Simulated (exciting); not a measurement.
# Core excitons at the O K edge of ZnGeO3, part 2 of 3

Wanted: the near-edge spectrum and the bound core excitons at the O K edge of ZnGeO3.

exciting sodium; X-ray absorption, core-level Bethe-Salpeter equation, exchange and statically screened direct term, Tamm-Dancoff, all-electron LAPW+lo LDA.

So far. Step 3 (A richer basis for the empty states): Against the first ground state the total energy moves by -9 meV an atom and the gap by 0.00 eV.

**4. Screening, kernels and BSE for O atom 5**

The absorber has 1 Ge at 1.90 Å, 1 Ge at 1.96 Å, 1 Zn at 2.02 Å and 1 Zn at 2.34 Å (4-fold, site symmetry 1).

Input file input.xml:

```
<input>
  <title>ZnGeO3</title>
  <structure speciespath="." autormt="false" epslat="1.0e-5">
    <crystal>
      <basevect>4.7671893832 2.7523380738 8.8707542300</basevect>
      <basevect>-4.7671893832 2.7523380738 8.8707542300</basevect>
      <basevect>0.0000000000 -5.5046761473 8.8707542300</basevect>
    </crystal>
    <species speciesfile="Ge.xml" rmt="2.020">
      <atom coord="0.8436530000 0.8436530000 0.8436530000"/>
      <atom coord="0.1563470000 0.1563470000 0.1563470000"/>
    </species>
    <species speciesfile="Zn.xml" rmt="2.124">
      <atom coord="0.6316330000 0.6316330000 0.6316330000"/>
      <atom coord="0.3683670000 0.3683670000 0.3683670000"/>
    </species>
    <species speciesfile="O.xml" rmt="1.465">
      <atom coord="0.2141820000 0.9536280000 0.5609330000"/>
      <atom coord="0.5609330000 0.2141820000 0.9536280000"/>
      <atom coord="0.9536280000 0.5609330000 0.2141820000"/>
      <atom coord="0.4390670000 0.7858180000 0.0463720000"/>
      <atom coord="0.7858180000 0.0463720000 0.4390670000"/>
      <atom coord="0.0463720000 0.4390670000 0.7858180000"/>
    </species>
  </structure>
  <groundstate do="skip" xctype="LDA_PW" ngridk="3 3 3" rgkmax="6.5" gmaxvr="14" nempty="8" swidth="0.001" maxscl="100" epsengy="1e-5"/>
  <xs xstype="BSE" ngridk="3 3 3" ngridq="3 3 3" vkloff="0.097 0.273 0.493" rgkmax="6.5" nempty="40" gqmax="3" lmaxapwwf="5" lmaxemat="2" broad="0.01654" tevout="true">
    <energywindow intv="18.022 19.639" points="439"/>
    <screening screentype="full" nempty="66"/>
    <BSE xas="true" xasspecies="3" xasatom="1" xasedge="K" bsetype="singlet" nstlxas="1 36"/>
    <qpointset>
      <qpoint>0 0 0</qpoint>
    </qpointset>
    <plan>
      <doonly task="xsgeneigvec"/>
      <doonly task="writepmatxs"/>
      <doonly task="scrgeneigvec"/>
      <doonly task="scrwritepmat"/>
      <doonly task="screen"/>
      <doonly task="scrcoulint"/>
      <doonly task="exccoulint"/>
    </plan>
  </xs>
</input>
```

Input file input.xml for the last start (plan only):

```
  <plan>
    <doonly task="bse"/>
  </plan>
```

Command:

```console
$ OMP_NUM_THREADS=1 mpirun -n 2 exciting
$ OMP_NUM_THREADS=2 exciting
```

Numbers of over 12 decimals in the logs are rounded to 6 here.

The log of the run:

```text
| EXCITING SODIUM started for task xsgeneigvec ( 301)                          =
One-shot GS runs for BSE calculations
One-shot GS runs for k+qmt/2 grids
Info(xsgeneigvec): Generating eigenvectors for Q-point      1
Info(xsgeneigvec): Generation of eigenvectors finished
| EXCITING SODIUM started for task writepmatxs ( 320)                          =
Info(writepmatxs): Momentum matrix elements finished
| EXCITING SODIUM started for task scrgeneigvec ( 401)                         =
One-shot GS runs for BSE calculations
One-shot GS runs for k+qmt/2 grids
Info(xsgeneigvec): Generating eigenvectors for Q-point      1
Using screening GS parameters.
Info(xsgeneigvec): Generation of eigenvectors finished
| EXCITING SODIUM started for task scrwritepmat ( 420)                         =
Info(writepmatxs): Momentum matrix elements finished
Info(scrwritepmat): Momentum matrix elements for screening finished
| EXCITING SODIUM started for task screen ( 430)                               =
Info(screenlauncher): Calculating screening for unshifted q-grid.
Info(screenlauncher): Number of q points:       6
Info(screenlauncher): lowest (partially)  unoccupied state:     51
Info(screenlauncher): highest (partially) occupied state  :     50
Info(screenlauncher): number of occupied states considered:   50
Info(screenlauncher): number of unoccupied states considered:   67
Info(screenlauncher): Starting loop over q-points
Info(screenlauncher): Screening for unshifted q-grid finished
Info(screenlauncher): Screening finished
| EXCITING SODIUM started for task scrcoulint ( 440)                           =
Info(scrcoulintlauncher): Setting up screened Coulomb interaction matrix W.
Info(scrcoulintlauncher): Using momentum transfer vectors from list :   1 to  1
Info(scrcoulintlauncher): Calculating screened Coulomb interaction matrix W
Info(scrcoulintlauncher): Momentum transfer list index: iqmt=  1
Info(scrcoulintlauncher): Momentum transfer: vqmtl=   0.000   0.000   0.000
Info(scrcoulintlauncher): Calculating RR block of W
Info(scrcoulint): Inspecting occupations...
Info(setranges_modxs): Number of non-reduced k-points:       27
Info(setranges_modxs): Number of states considered:       91
Info(setranges_modxs): Number of (partially) occupied states:        2
Info(setranges_modxs): Highest (partially) occupied states:       50
Info(setranges_modxs): Number of (partially) unoccupied states:       41
Info(setranges_modxs): Lowest (partially) unoccupied states:       51
Info(scrcoulint): Selecting transitions...
Info(select_transitions): Inspecting transitions in the  band interval:
  lowest occupied state:   1
  highest occupied state:   2
  lowest unoccupied state:  51
  highest unoccupied state:  86
  Opening gap with a scissor of:      0.000/H      0.000/eV
Info(select_transitions): Number of participating transitions:    1944
Info(scrcoulint): Size of file SCCLI will be about     0.029200 GB
Info(scrcoulint): Using q-grid
Info(scrcoulint): Number of reduced q-points:      6
Info(scrcoulint): Number of non-reduced q-points:     27
Info(scrcoulint): Calculating W(G1,G2,qr) fourier coefficients
Info(scrcoulint): Calculating W matrix elements
Info(scrcoulintlauncher): Screened coulomb interaction finished for iqmt=   1
| EXCITING SODIUM started for task exccoulint ( 441)                           =
Info(exccoulintlauncher): Setting up exchange interaction matrix V.
Info(exccoulintlauncher): Using momentum transfer vectors from list :   1 to  1
Info(exccoulintlauncher):Calculating exchange interaction matrix V
Info(exccoulintlauncher): Momentum transfer list index: iqmt=  1
Info(exccoulintlauncher): Momentum transfer: vqmtl=   0.000   0.000   0.000
Info(exccoulintlauncher): Calculating RR block of V
Info(exccoulint): Inspecting occupations...
Info(setranges_modxs): Number of non-reduced k-points:       27
Info(setranges_modxs): Number of states considered:       91
Info(setranges_modxs): Number of (partially) occupied states:        2
Info(setranges_modxs): Highest (partially) occupied states:       50
Info(setranges_modxs): Number of (partially) unoccupied states:       41
Info(setranges_modxs): Lowest (partially) unoccupied states:       51
Info(exccoulint): Selecting transitions...
Info(select_transitions): Inspecting transitions in the  band interval:
  lowest occupied state:   1
  highest occupied state:   2
  lowest unoccupied state:  51
  highest unoccupied state:  86
  Opening gap with a scissor of:      0.000/H      0.000/eV
Info(select_transitions): Number of participating transitions:    1944
Info(exccoulint): Size of file EXCLI will be about     0.029200 GB
Info(exccoulint): Generating plane wave matrix elements for momentum transfer iqmt=   1
  Timing (in seconds)	   :     659.741
Info(exccoulint): Generating V matrix elements
Info(exccoulint): Zeroing Coulomb potential at G+qmt index:  1
Info(exccoulintlauncher): Exchange interaction finished for iqmt=   1
| EXCITING SODIUM started for task bse ( 445)                                  =
Info(bselauncher): Init time:    1.213866
Info(bselauncher): Setting up and diagonalizing BSE Hamiltonian.
Info(bselauncher): Using momentum transfer vectors from list :   1 to  1
Info(bselauncher): Distributing qmt-points over   1 processes.
Info(bselauncher): BSE type: singlet
Info(bselauncher): Momentum transfer list index: iqmt=  1
Info(bselauncher): Momentum transfer: vqmtl=   0.000   0.000   0.000
Info(bse): Inspecting occupations...
Info(setranges_modxs): Number of non-reduced k-points:       27
Info(setranges_modxs): Number of states considered:       91
Info(setranges_modxs): Number of (partially) occupied states:        2
Info(setranges_modxs): Highest (partially) occupied states:       50
Info(setranges_modxs): Number of (partially) unoccupied states:       41
Info(setranges_modxs): Lowest (partially) unoccupied states:       51
Info(select_transitions): Inspecting transitions in the  band interval:
  lowest occupied state:   1
  highest occupied state:   2
  lowest unoccupied state:  51
  highest unoccupied state:  86
  Opening gap with a scissor of:      0.000/H      0.000/eV
Info(select_transitions): Number of participating transitions:    1944
Info(bse): Selecting transitions...
Info(bse):bsegap (eV):   503.032194
Info(bse): Assembling BSE matrix
  RR/RA blocks of global BSE-Hamiltonian:
  Size of the Hamiltonian:    1944
  Number of k-points:      27
  Distributing matrix to   1 processes
  Local matrix shape   1944 x  1944
Info(bse): max local RAM needed for BSE matrices ~     0.056314 GB
Info(setup_bse_block): Setting up RR part of hamiltonian
Info(setup_bse_block): Singlet spin state
Info(bse): Diagonalizing RR Hamiltonian (TDA)
Info(bse): Invoking Lapack routine ZHEEVR
      1944 eigen solutions found in the interval:
         i1=       1 i2=    1944
Info(bse): Writing excition energies and oscillator strengths to text file.
Info(makespectrum_dist): Making spectrum using formula for coupling with time reversed AR basis.
Info(makespectrum_dist): Using formalism for vanishing momentum transfer.
Info(writederived): Writing quantities derived from the macroscopic dielectric function.
Info(bselauncher): Spectrum finished for iqmt=  1
Info(bselauncher): All done for BSE type singlet
```

The job ended after 29 min (2 MPI ranks of Arm Neoverse V1, shared host).

Wall time by task: xsgeneigvec 53 s, writepmatxs 14 s, scrgeneigvec 53 s, scrwritepmat 12 s, screen 7.3 min, scrcoulint 8 min, exccoulint 11 min, bse 9.6 s.

The O K spectrum of O atom 5 (energy from the Kohn–Sham onset, core level to the lowest empty state found on the meshes used, 502.40 eV; the ground-state mesh sets it, and the shifted mesh has its lowest transition 0.63 eV above it; Im ε scaled to the maximum of the singlet run; cut below the end of the band set):

```
E (eV)  isotropic  ε ⊥ c  ε ∥ c
  -3.0       0.02   0.02   0.02
  -2.0       0.03   0.04   0.03
  -1.0       0.06   0.06   0.05
   0.0       0.17   0.18   0.15
   1.0       0.63   0.70   0.48
   2.0       0.79   0.76   0.85
   3.0       0.53   0.56   0.47
   4.0       0.34   0.37   0.29
   5.0       0.36   0.35   0.36
   6.0       0.55   0.54   0.57
   7.0       0.69   0.70   0.68
   8.0       0.62   0.60   0.65
   9.0       0.40   0.41   0.39
  10.0       0.25   0.24   0.27
  11.0       0.14   0.14   0.14
  12.0       0.14   0.14   0.14
  13.0       0.14   0.13   0.15
  14.0       0.10   0.10   0.10
  15.0       0.10   0.11   0.08
  16.0       0.11   0.12   0.10
  17.0       0.09   0.08   0.10
  18.0       0.11   0.10   0.12
  19.0       0.10   0.09   0.11
  20.0       0.09   0.09   0.10
```

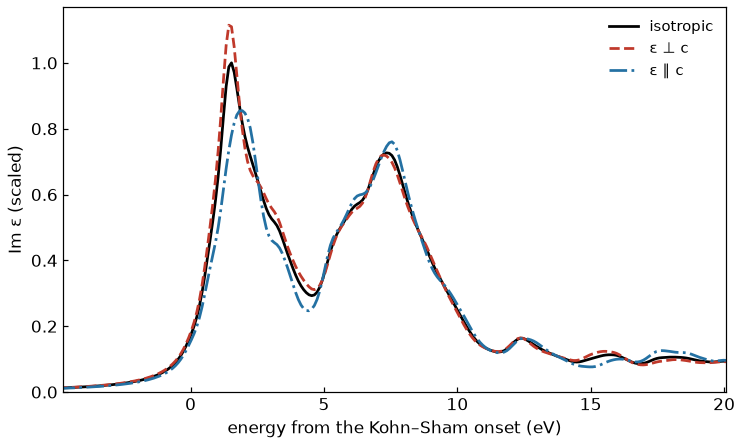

The O K edge of O atom 5.

Maxima (height): 1.5 eV (1.00), 7.3 eV (0.73) and 12.4 eV (0.16).

The Hamiltonian has 1944 rows. The lowest groups of eigenvalues and the brightest ones, on the scale above (the program counts from the shifted mesh's onset, 0.63 eV higher). Core spinors bring spin-forbidden partners, so dark means forbidden by spin or by symmetry, and the shifted mesh splits states that symmetry would keep together:

```
energy (eV)  states within 10 meV  relative strength
      0.012                     2              0.038
      0.647                     2               0.14
      0.817                     2               0.17
      1.057                     2              0.094
      1.332                     1               dark
      1.345                     1               0.23
      1.453                     1               1.00
      1.614                     1               0.21
      1.805                     2               0.16
      1.817                     2               0.16
      2.206                     2               0.17
```

**5. Independent particles**

Edit input.xml of step 4 so:

```diff
@@ -29,3 +29,3 @@
     <screening screentype="full" nempty="66"/>
-    <BSE xas="true" xasspecies="3" xasatom="1" xasedge="K" bsetype="singlet" nstlxas="1 36"/>
+    <BSE xas="true" xasspecies="3" xasatom="1" xasedge="K" bsetype="IP" nstlxas="1 36"/>
     <qpointset>
@@ -34,9 +34,3 @@
     <plan>
-      <doonly task="xsgeneigvec"/>
-      <doonly task="writepmatxs"/>
-      <doonly task="scrgeneigvec"/>
-      <doonly task="scrwritepmat"/>
-      <doonly task="screen"/>
-      <doonly task="scrcoulint"/>
-      <doonly task="exccoulint"/>
+      <doonly task="bse"/>
     </plan>
```

Command:

```console
$ OMP_NUM_THREADS=2 exciting
```

The log of the run:

```text
| EXCITING SODIUM started for task bse ( 445)                                  =
Info(bselauncher): Init time:    1.217624
Info(bselauncher): Setting up and diagonalizing BSE Hamiltonian.
Info(bselauncher): Using momentum transfer vectors from list :   1 to  1
Info(bselauncher): Distributing qmt-points over   1 processes.
Info(bselauncher): BSE type: IP
Info(bselauncher): Momentum transfer list index: iqmt=  1
Info(bselauncher): Momentum transfer: vqmtl=   0.000   0.000   0.000
Info(bse): Inspecting occupations...
Info(setranges_modxs): Number of non-reduced k-points:       27
[...]
highest unoccupied state:  86
  Opening gap with a scissor of:      0.000/H      0.000/eV
Info(select_transitions): Number of participating transitions:    1944
Info(bse): Selecting transitions...
Info(bse):bsegap (eV):   503.032194
Info(bse): IP requested, nothing much to do
Info(bse): Writing excition energies and oscillator strengths to text file.
Info(makespectrum_dist): Making spectrum using formula for coupling with time reversed AR basis.
Info(makespectrum_dist): Using formalism for vanishing momentum transfer.
Info(writederived): Writing quantities derived from the macroscopic dielectric function.
Info(bselauncher): Spectrum finished for iqmt=  1
Info(bselauncher): All done for BSE type IP
```

Wall time 3 s (2 threads).

Maxima (height): 3.5 eV (0.53), 4.4 eV (0.48), 10.0 eV (0.90), 13.4 eV (0.28) and 16.7 eV (0.17); 1 lower ones aren't listed. Against the singlet run the r.m.s. difference is 81 %. Moving the earlier curve by +2.4 eV leaves 35 %. The highest maximum lies at 10.0 eV (0.90), against 1.5 eV (1.00).

**6. Exchange alone**

Edit input.xml of step 5 so:

```diff
@@ -29,3 +29,3 @@
     <screening screentype="full" nempty="66"/>
-    <BSE xas="true" xasspecies="3" xasatom="1" xasedge="K" bsetype="IP" nstlxas="1 36"/>
+    <BSE xas="true" xasspecies="3" xasatom="1" xasedge="K" bsetype="RPA" nstlxas="1 36"/>
     <qpointset>
```

Command:

```console
$ OMP_NUM_THREADS=2 exciting
```

The log of the run:

```text
| EXCITING SODIUM started for task bse ( 445)                                  =
Info(bselauncher): Init time:    1.218485
Info(bselauncher): Setting up and diagonalizing BSE Hamiltonian.
Info(bselauncher): Using momentum transfer vectors from list :   1 to  1
Info(bselauncher): Distributing qmt-points over   1 processes.
Info(bselauncher): BSE type: RPA
Info(bselauncher): Momentum transfer list index: iqmt=  1
Info(bselauncher): Momentum transfer: vqmtl=   0.000   0.000   0.000
Info(bse): Inspecting occupations...
Info(setranges_modxs): Number of non-reduced k-points:       27
[...]
Info(setup_bse_block): Setting up RR part of hamiltonian
Info(setup_bse_block): Using RPA approximation
Info(bse): Diagonalizing RR Hamiltonian (TDA)
Info(bse): Invoking Lapack routine ZHEEVR
      1944 eigen solutions found in the interval:
         i1=       1 i2=    1944
Info(bse): Writing excition energies and oscillator strengths to text file.
Info(makespectrum_dist): Making spectrum using formula for coupling with time reversed AR basis.
Info(makespectrum_dist): Using formalism for vanishing momentum transfer.
Info(writederived): Writing quantities derived from the macroscopic dielectric function.
Info(bselauncher): Spectrum finished for iqmt=  1
Info(bselauncher): All done for BSE type RPA
```

Run time: 10 s. Hardware: 2 threads.

Maxima (height): 3.5 eV (0.51), 4.4 eV (0.46), 10.1 eV (0.91), 13.4 eV (0.29) and 16.7 eV (0.18); 1 lower ones aren't listed. The spectrum differs from the independent-particle run by 4 % r.m.s.

**7. Local-field cutoff**

Changed against the first singlet run: cutoff of the kernels (bohr⁻¹) from 3 to 1.5.

Edit input.xml of step 6 so:

```diff
@@ -26,6 +26,6 @@
   <groundstate do="skip" xctype="LDA_PW" ngridk="3 3 3" rgkmax="6.5" gmaxvr="14" nempty="8" swidth="0.001" maxscl="100" epsengy="1e-5"/>
-  <xs xstype="BSE" ngridk="3 3 3" ngridq="3 3 3" vkloff="0.097 0.273 0.493" rgkmax="6.5" nempty="40" gqmax="3" lmaxapwwf="5" lmaxemat="2" broad="0.01654" tevout="true">
+  <xs xstype="BSE" ngridk="3 3 3" ngridq="3 3 3" vkloff="0.097 0.273 0.493" rgkmax="6.5" nempty="40" gqmax="1.5" lmaxapwwf="5" lmaxemat="2" broad="0.01654" tevout="true">
     <energywindow intv="18.022 19.639" points="439"/>
     <screening screentype="full" nempty="66"/>
-    <BSE xas="true" xasspecies="3" xasatom="1" xasedge="K" bsetype="RPA" nstlxas="1 36"/>
+    <BSE xas="true" xasspecies="3" xasatom="1" xasedge="K" bsetype="singlet" nstlxas="1 36"/>
     <qpointset>
@@ -34,3 +34,6 @@
     <plan>
-      <doonly task="bse"/>
+      <doonly task="xsgeneigvec"/>
+      <doonly task="screen"/>
+      <doonly task="scrcoulint"/>
+      <doonly task="exccoulint"/>
     </plan>
```

Input file input.xml for the last start (plan only):

```
  <plan>
    <doonly task="bse"/>
  </plan>
```

Command:

```console
$ OMP_NUM_THREADS=1 mpirun -n 2 exciting
$ OMP_NUM_THREADS=2 exciting
```

The log of the run:

```text
| EXCITING SODIUM started for task xsgeneigvec ( 301)                          =
One-shot GS runs for BSE calculations
One-shot GS runs for k+qmt/2 grids
Info(xsgeneigvec): Generating eigenvectors for Q-point      1
Info(xsgeneigvec): Generation of eigenvectors finished
| EXCITING SODIUM started for task screen ( 430)                               =
Info(screenlauncher): Calculating screening for unshifted q-grid.
Info(screenlauncher): Number of q points:       6
Info(screenlauncher): lowest (partially)  unoccupied state:     51
[...]
Info(setup_bse_block): Setting up RR part of hamiltonian
Info(setup_bse_block): Singlet spin state
Info(bse): Diagonalizing RR Hamiltonian (TDA)
Info(bse): Invoking Lapack routine ZHEEVR
      1944 eigen solutions found in the interval:
         i1=       1 i2=    1944
Info(bse): Writing excition energies and oscillator strengths to text file.
Info(makespectrum_dist): Making spectrum using formula for coupling with time reversed AR basis.
Info(makespectrum_dist): Using formalism for vanishing momentum transfer.
Info(writederived): Writing quantities derived from the macroscopic dielectric function.
Info(bselauncher): Spectrum finished for iqmt=  1
Info(bselauncher): All done for BSE type singlet
```

Wall time 11 min (2 MPI ranks).

These settings are cheaper. The spectrum differs from the singlet run by 8 % r.m.s. The highest maximum lies at 1.5 eV (0.92), against 1.5 eV (1.00). The first bright state moves from 0.65 to 0.68 eV. The kernels miss the short-range part of the Coulomb interaction, its components above their cutoff.

```
E (eV)  first run  this run
  -3.0       0.02      0.02
  -2.0       0.03      0.03
  -1.0       0.06      0.05
   0.0       0.17      0.15
   1.0       0.63      0.53
   2.0       0.79      0.75
   3.0       0.53      0.52
   4.0       0.34      0.35
   5.0       0.36      0.34
   6.0       0.55      0.54
   7.0       0.69      0.71
   8.0       0.62      0.67
   9.0       0.40      0.46
  10.0       0.25      0.28
  11.0       0.14      0.15
  12.0       0.14      0.15
  13.0       0.14      0.14
  14.0       0.10      0.11
  15.0       0.10      0.11
  16.0       0.11      0.12
  17.0       0.09      0.09
  18.0       0.11      0.11
  19.0       0.10      0.10
  20.0       0.09      0.10
```

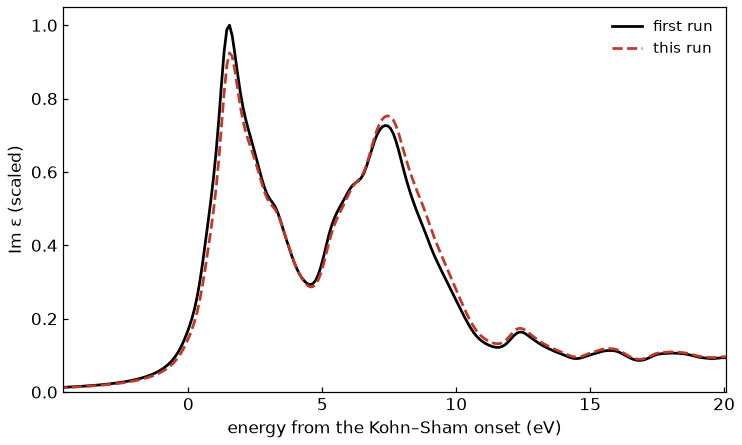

This run beside the first singlet run.

[end of part 2 of 3]

[Banner, clock and machine lines of the logs are left out without a mark of their own.]

[Logs are printed without paths, hosts, clocks, repeated set-up lines and the standing remarks that a program may print on its own settings, such as how far it seeks lower states.]

[Hosts, paths, dates, database ids (printed as entryN), source tags and the programs' standing remarks are cut or masked in the printed files.]
